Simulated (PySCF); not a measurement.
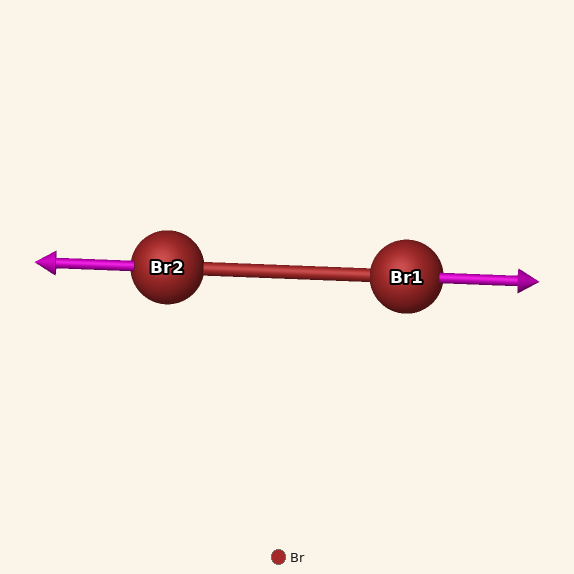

The arrows show one normal mode. Harmonic vibrations computed with RKS-based PBE0, Br def2-TZVPD; non-relativistic; density fitting (PySCF 2.14.0) at a stationary point of the same level.

Describe the motion.

Answer. Mostly Br–Br stretching.

At what wavenumber does it lie?

Answer. 338 cm⁻¹, symmetry σg+ in D∞h, infrared intensity 0.0 km/mol; it is mode 1 of 1 counted from the lowest.

Run time: the PySCF run behind this (2 atoms in its input) took 17 s of wall time on 2 threads of Arm Neoverse V2. The host was shared, so the time is rough.
